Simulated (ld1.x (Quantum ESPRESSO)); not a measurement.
# A PAW potential for Rb, from input to tests, part 2 of 2

Aim: build the potential from the settings below, then test how well it stands in for the atom: other configurations, scattering, ghost states and the plane-wave cutoff that it needs.

ld1.x (Quantum ESPRESSO) 7.5; LDA (PW92), scalar-relativistic. The steps go on from the part before.

### Step 3. Configuration tests

Contents of Rb.test.in:

```
 &input
   title='Rb', zed=37., rel=1, dft='PW', iswitch=2,
   config='[Kr] 4d-2 5s1 5p0'
 /
 &test
   file_pseudo='Rb.UPF', nconf=8,
   configts(1)='4s2 4p6 5s1 5p0',
   configts(2)='4s2 4p6 5s0 5p0',
   configts(3)='4s2 4p6 5s0.5 5p0',
   configts(4)='4s2 4p6 5s0 5p1',
   configts(5)='4s2 4p5 5s1 5p0',
   configts(6)='4s1 4p6 5s1 5p0',
   configts(7)='4s2 4p6 5s1 5p0', lsdts(7)=1,
   configts(8)='4s2 4p6 5s0.5 5p0', lsdts(8)=1
 /
```

The run is started by

```console
$ ld1.x < Rb.test.in > Rb.test.out
```

Rb.test.out, the pseudopotential blocks:

```text
     ---------------------- Testing the pseudopotential ----------------------

     Rb
     scalar relativistic calculation

     atomic number is 37.00   valence charge is  9.00
     dft =SLA  PW   NOGX NOGC   lsd =0 sic =0 latt =0  beta=0.20 tr2=1.0E-14
     mesh =1219 r(mesh) = 100.89517 xmin = -7.00 dx = 0.01250

     n l     nl             e AE (Ry)        e PS (Ry)    De AE-PS (Ry)
     1 0     4S   1( 2.00)       -2.34978       -2.34977       -0.00001
     2 1     4P   1( 6.00)       -1.17839       -1.17838       -0.00001
     2 0     5S   1( 1.00)       -0.17367       -0.17367       -0.00000
     3 1     5P   1( 0.00)       -0.05769       -0.05769       -0.00000

     eps = 2.5E-15  iter =  4

     Etot =   -5955.291706 Ry,   -2977.645853 Ha,  -81025.871407 eV
     Etotps =  -232.622556 Ry,    -116.311278 Ha,   -3164.991116 eV

     Ekin =      76.627602 Ry,      38.313801 Ha,    1042.571635 eV
     Encl =    -153.823714 Ry,     -76.911857 Ha,   -2092.878247 eV
     Ehrt =      38.698885 Ry,      19.349442 Ha,     526.525152 eV
     Ecxc =    -194.125329 Ry,     -97.062665 Ha,   -2641.209656 eV
     (Ecc =     -37.547696 Ry,     -18.773848 Ha,    -510.862426 eV)

     ---------------------- End of pseudopotential test ----------------------

     ---------------------- Testing the pseudopotential ----------------------

     Rb
     scalar relativistic calculation

     atomic number is 37.00   valence charge is  9.00
     dft =SLA  PW   NOGX NOGC   lsd =0 sic =0 latt =0  beta=0.20 tr2=1.0E-14
     mesh =1219 r(mesh) = 100.89517 xmin = -7.00 dx = 0.01250

     n l     nl             e AE (Ry)        e PS (Ry)    De AE-PS (Ry)
     1 0     4S   1( 2.00)       -2.77727       -2.77718       -0.00009
     2 1     4P   1( 6.00)       -1.60170       -1.60165       -0.00005
     2 0     5S   1( 0.00)       -0.44222       -0.44221       -0.00001
     3 1     5P   1( 0.00)       -0.25721       -0.25721       -0.00000

     eps = 1.6E-15  iter =  9

     Etot =   -5954.977558 Ry,   -2977.488779 Ha,  -81021.597213 eV
     Etotps =  -232.308403 Ry,    -116.154201 Ha,   -3160.716841 eV
     dEtot_ae =       0.314147 Ry
     dEtot_ps =       0.314153 Ry,   Delta E=      -0.000006 Ry

     Ekin =      76.310095 Ry,      38.155048 Ha,    1038.251738 eV
     Encl =    -149.812987 Ry,     -74.906493 Ha,   -2038.309526 eV
     Ehrt =      35.099832 Ry,      17.549916 Ha,     477.557546 eV
     Ecxc =    -193.905344 Ry,     -96.952672 Ha,   -2638.216599 eV
     (Ecc =     -37.547696 Ry,     -18.773848 Ha,    -510.862426 eV)

     ---------------------- End of pseudopotential test ----------------------

     ---------------------- Testing the pseudopotential ----------------------

     Rb
     scalar relativistic calculation

     atomic number is 37.00   valence charge is  9.00
     dft =SLA  PW   NOGX NOGC   lsd =0 sic =0 latt =0  beta=0.20 tr2=1.0E-14
     mesh =1219 r(mesh) = 100.89517 xmin = -7.00 dx = 0.01250

     n l     nl             e AE (Ry)        e PS (Ry)    De AE-PS (Ry)
     1 0     4S   1( 2.00)       -2.54979       -2.54975       -0.00004
     2 1     4P   1( 6.00)       -1.37690       -1.37687       -0.00003
     2 0     5S   1( 0.50)       -0.31521       -0.31520       -0.00000
     3 1     5P   1( 0.00)       -0.17059       -0.17059        0.00000

     eps = 4.4E-15  iter =  7

     Etot =   -5955.169869 Ry,   -2977.584934 Ha,  -81024.213730 eV
     Etotps =  -232.500716 Ry,    -116.250358 Ha,   -3163.333391 eV
     dEtot_ae =       0.121837 Ry
     dEtot_ps =       0.121841 Ry,   Delta E=      -0.000004 Ry

     Ekin =      76.507044 Ry,      38.253522 Ha,    1040.931358 eV
     Encl =    -151.962126 Ry,     -75.981063 Ha,   -2067.550047 eV
     Ehrt =      36.970036 Ry,      18.485018 Ha,     503.002966 eV
     Ecxc =    -194.015670 Ry,     -97.007835 Ha,   -2639.717668 eV
     (Ecc =     -37.547696 Ry,     -18.773848 Ha,    -510.862426 eV)

     ---------------------- End of pseudopotential test ----------------------

     ---------------------- Testing the pseudopotential ----------------------

     Rb
     scalar relativistic calculation

     atomic number is 37.00   valence charge is  9.00
     dft =SLA  PW   NOGX NOGC   lsd =0 sic =0 latt =0  beta=0.20 tr2=1.0E-14
     mesh =1219 r(mesh) = 100.89517 xmin = -7.00 dx = 0.01250

     n l     nl             e AE (Ry)        e PS (Ry)    De AE-PS (Ry)
     1 0     4S   1( 2.00)       -2.45765       -2.45767        0.00002
     2 1     4P   1( 6.00)       -1.28384       -1.28387        0.00003
     2 0     5S   1( 0.00)       -0.22379       -0.22377       -0.00002
     3 1     5P   1( 1.00)       -0.10070       -0.10070        0.00000

     eps = 1.5E-15  iter =  7

     Etot =   -5955.172783 Ry,   -2977.586392 Ha,  -81024.253382 eV
     Etotps =  -232.503649 Ry,    -116.251825 Ha,   -3163.373300 eV
     dEtot_ae =       0.118923 Ry
     dEtot_ps =       0.118907 Ry,   Delta E=       0.000015 Ry

     Ekin =      76.492935 Ry,      38.246467 Ha,    1040.739394 eV
     Encl =    -152.727558 Ry,     -76.363779 Ha,   -2077.964287 eV
     Ehrt =      37.783182 Ry,      18.891591 Ha,     514.066383 eV
     Ecxc =    -194.052208 Ry,     -97.026104 Ha,   -2640.214790 eV
     (Ecc =     -37.547696 Ry,     -18.773848 Ha,    -510.862426 eV)

     ---------------------- End of pseudopotential test ----------------------

     ---------------------- Testing the pseudopotential ----------------------

     Rb
     scalar relativistic calculation

     atomic number is 37.00   valence charge is  9.00
     dft =SLA  PW   NOGX NOGC   lsd =0 sic =0 latt =0  beta=0.20 tr2=1.0E-14
     mesh =1219 r(mesh) = 100.89517 xmin = -7.00 dx = 0.01250

     n l     nl             e AE (Ry)        e PS (Ry)    De AE-PS (Ry)
     1 0     4S   1( 2.00)       -3.18022       -3.17713       -0.00310
     2 1     4P   1( 5.00)       -1.96518       -1.96313       -0.00205
     2 0     5S   1( 1.00)       -0.60940       -0.60930       -0.00010
     3 1     5P   1( 0.00)       -0.39817       -0.39762       -0.00055

     eps = 5.7E-15  iter = 12

     Etot =   -5953.730591 Ry,   -2976.865295 Ha,  -81004.631358 eV
     Etotps =  -231.062123 Ry,    -115.531062 Ha,   -3143.760341 eV
     dEtot_ae =       1.561115 Ry
     dEtot_ps =       1.560433 Ry,   Delta E=       0.000682 Ry

     Ekin =      74.798758 Ry,      37.399379 Ha,    1017.688948 eV
     Encl =    -144.641703 Ry,     -72.320852 Ha,   -1967.950630 eV
     Ehrt =      32.076221 Ry,      16.038111 Ha,     436.419225 eV
     Ecxc =    -193.295399 Ry,     -96.647700 Ha,   -2629.917883 eV
     (Ecc =     -37.547696 Ry,     -18.773848 Ha,    -510.862426 eV)

     ---------------------- End of pseudopotential test ----------------------

     ---------------------- Testing the pseudopotential ----------------------

     Rb
     scalar relativistic calculation

     atomic number is 37.00   valence charge is  9.00
     dft =SLA  PW   NOGX NOGC   lsd =0 sic =0 latt =0  beta=0.20 tr2=1.0E-14
     mesh =1219 r(mesh) = 100.89517 xmin = -7.00 dx = 0.01250

     n l     nl             e AE (Ry)        e PS (Ry)    De AE-PS (Ry)
     1 0     4S   1( 1.00)       -3.23440       -3.22929       -0.00511  !
     2 1     4P   1( 6.00)       -2.00916       -2.00581       -0.00335
     2 0     5S   1( 1.00)       -0.61485       -0.61473       -0.00011
     3 1     5P   1( 0.00)       -0.40084       -0.39993       -0.00091

     eps = 9.5E-15  iter = 21

     Etot =   -5952.510451 Ry,   -2976.255226 Ha,  -80988.030513 eV
     Etotps =  -229.843348 Ry,    -114.921674 Ha,   -3127.178061 eV
     dEtot_ae =       2.781254 Ry
     dEtot_ps =       2.779208 Ry,   Delta E=       0.002046 Ry

     Ekin =      73.365806 Ry,      36.682903 Ha,     998.192638 eV
     Encl =    -141.785582 Ry,     -70.892791 Ha,   -1929.091123 eV
     Ehrt =      31.752229 Ry,      15.876115 Ha,     432.011086 eV
     Ecxc =    -193.175801 Ry,     -96.587900 Ha,   -2628.290662 eV
     (Ecc =     -37.547696 Ry,     -18.773848 Ha,    -510.862426 eV)

     ---------------------- End of pseudopotential test ----------------------

     ---------------------- Testing the pseudopotential ----------------------

     Rb
     scalar relativistic calculation

     atomic number is 37.00   valence charge is  9.00
     dft =SLA  PW   NOGX NOGC   lsd =1 sic =0 latt =0  beta=0.20 tr2=1.0E-14
     mesh =1219 r(mesh) = 100.89517 xmin = -7.00 dx = 0.01250

     n l     nl             e AE (Ry)        e PS (Ry)    De AE-PS (Ry)
     1 0     4S   1( 1.00)       -2.34658       -2.34657       -0.00001
     2 1     4P   1( 3.00)       -1.17652       -1.17651       -0.00001
     2 0     5S   1( 1.00)       -0.18716       -0.18716       -0.00000
     3 1     5P   1( 0.00)       -0.06603       -0.06603       -0.00000
     1 0     4S   2( 1.00)       -2.34382       -2.34382       -0.00000
     2 1     4P   2( 3.00)       -1.17116       -1.17116       -0.00000
     2 0     5S   2( 0.00)       -0.14601       -0.14601       -0.00000
     3 1     5P   2( 0.00)       -0.03748       -0.03748        0.00000

     eps = 3.6E-15  iter =  6

     Etot =   -5955.301295 Ry,   -2977.650648 Ha,  -81026.001878 eV
     Etotps =  -232.632146 Ry,    -116.316073 Ha,   -3165.121584 eV
     dEtot_ae =      -0.009589 Ry
     dEtot_ps =      -0.009589 Ry,   Delta E=      -0.000000 Ry

     Ekin =      76.644264 Ry,      38.322132 Ha,    1042.798340 eV
     Encl =    -153.874471 Ry,     -76.937236 Ha,   -2093.568833 eV
     Ehrt =      38.737449 Ry,      19.368725 Ha,     527.049844 eV
     Ecxc =    -194.139388 Ry,     -97.069694 Ha,   -2641.400934 eV
     (Ecc =     -37.547696 Ry,     -18.773848 Ha,    -510.862426 eV)

     ---------------------- End of pseudopotential test ----------------------

     ---------------------- Testing the pseudopotential ----------------------

     Rb
     scalar relativistic calculation

     atomic number is 37.00   valence charge is  9.00
     dft =SLA  PW   NOGX NOGC   lsd =1 sic =0 latt =0  beta=0.20 tr2=1.0E-14
     mesh =1219 r(mesh) = 100.89517 xmin = -7.00 dx = 0.01250

     n l     nl             e AE (Ry)        e PS (Ry)    De AE-PS (Ry)
     1 0     4S   1( 1.00)       -2.54948       -2.54943       -0.00005
     2 1     4P   1( 3.00)       -1.37743       -1.37740       -0.00003
     2 0     5S   1( 0.50)       -0.32593       -0.32592       -0.00001
     3 1     5P   1( 0.00)       -0.17845       -0.17845        0.00000
     1 0     4S   2( 1.00)       -2.54774       -2.54770       -0.00004
     2 1     4P   2( 3.00)       -1.37400       -1.37398       -0.00002
     2 0     5S   2( 0.00)       -0.29801       -0.29801       -0.00000
     3 1     5P   2( 0.00)       -0.15619       -0.15619        0.00000

     eps = 9.9E-15  iter =  9

     Etot =   -5955.173217 Ry,   -2977.586608 Ha,  -81024.259281 eV
     Etotps =  -232.504067 Ry,    -116.252033 Ha,   -3163.378982 eV
     dEtot_ae =       0.118489 Ry
     dEtot_ps =       0.118490 Ry,   Delta E=      -0.000001 Ry

     Ekin =      76.513149 Ry,      38.256574 Ha,    1041.014422 eV
     Encl =    -151.976437 Ry,     -75.988218 Ha,   -2067.744760 eV
     Ehrt =      36.979534 Ry,      18.489767 Ha,     503.132191 eV
     Ecxc =    -194.020313 Ry,     -97.010156 Ha,   -2639.780835 eV
     (Ecc =     -37.547696 Ry,     -18.773848 Ha,    -510.862426 eV)

     ---------------------- End of pseudopotential test ----------------------
```

Energies count from the reference configuration 4s2 4p6 5s1 5p0; the error is all-electron less pseudo. Spin-polarised rows fill open shells by Hund's rule and count from the unpolarised reference. The frozen-core shift comes from a second all-electron run, not shown, with the core orbitals held at their reference shape; it is that run's ΔE less the relaxed one.

| valence configuration | charge | ΔE all-electron (eV) | error AE − PS (meV) | frozen-core shift (meV) |
| --- | --- | --- | --- | --- |
| 4s2 4p6 5s0 5p0 | +1 | 4.274 | -0.1 | +0.1 |
| 4s2 4p6 5s0.5 5p0 | +0.5 | 1.658 | -0.1 | 0.0 |
| 4s2 4p6 5s0 5p1 | 0 | 1.618 | +0.2 | -0.1 |
| 4s2 4p5 5s1 5p0 | +1 | 21.240 | +9.3 | +7.9 |
| 4s1 4p6 5s1 5p0 | +1 | 37.841 | +28 | +16 |
| 4s2 4p6 5s1 5p0 (spin-polarised) | 0 | -0.130 | 0.0 | 0.0 |
| 4s2 4p6 5s0.5 5p0 (spin-polarised) | +0.5 | 1.612 | 0.0 | 0.0 |

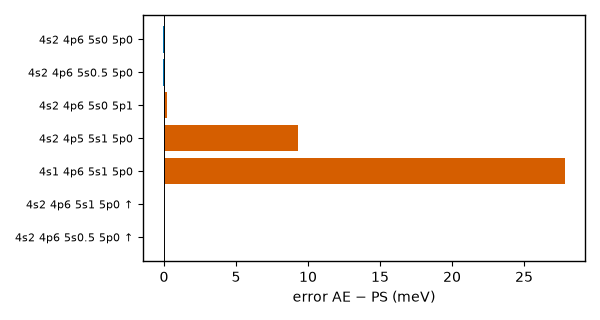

Error of the potential in each test configuration; ↑ marks spin-polarised tests.

### Step 4. Logarithmic derivatives

Taken from the files of the generation run. The phase is arctan(r·u′/u) with u = r·R, unwrapped, with energies in Ry. A pole is an energy at which the radial function vanishes at the test radius. The pseudo phase is shifted by a multiple of π to meet the all-electron one at the reference energy. Levels narrower than the energy grid can be missing from the poles. Left out: p, where the overlap operator is not positive , so their phases aren't trusted. The last column is the largest difference on the grid between −1 and +1 Ry.

| channel | radius (bohr) | reference (Ry) | poles AE | poles PS | window around the reference with phases within 0.05 rad (Ry) | largest difference near zero (rad) |
| --- | --- | --- | --- | --- | --- | --- |
| s | 2.92 | -0.17 | -2.24, 3.21 | -2.24, 3.19 | the whole range | 0.000 |
| d | 2.92 | -0.20 | 1.15 | 1.15 | the whole range | 0.000 |

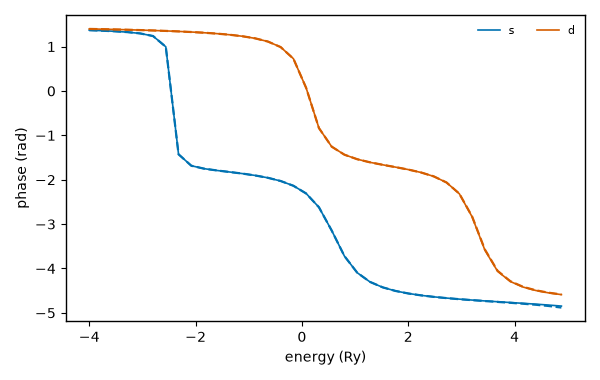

Phases by channel: all-electron solid, pseudo dashed.

### Step 5. Cutoff and ghost test in a Bessel basis

A separate test, outside the generator: the pseudo-atom's Hamiltonian at the reference potential is diagonalised in spherical Bessel functions j_l(qr) that vanish at 20 bohr, with q² up to the cutoff.

No cutoffs are read. The overlap operator is not positive in p (lowest eigenvalue -0.263), so the test is not defined there. The ghost test is not conclusive.

### Step 6. What came out

What follows sums up all 2 parts.

```
                                                quantity                         value
                                                 cutoffs                not determined
                                            bound ghosts                not determined
         largest test error (AE − PS), unpolarised tests  +28 meV, for 4s1 4p6 5s1 5p0
largest phase difference near zero energy, channels read                     0.000 rad
         lowest eigenvalue of the overlap (Bessel basis)                    -0.263 (p)
               density cutoff estimated by the generator                        130 Ry
```

**Reading.** The overlap operator is not positive definite in p, so a plane-wave run would break down once the basis is large enough. By total energies transferability is fair: the largest error is 28 meV on 37.8 eV, for 4s1 4p6 5s1 5p0. No cutoffs are read. Ghosts could not be judged. Near zero energy the phases of the channels with partial waves that could be evaluated agree within 0.001 rad. These are tests on the free atom; a crystal test is still owed.

Run time: the run behind this took 3.1 s of wall time on one thread of Arm Neoverse V1. The machine was shared, so the time is rough.
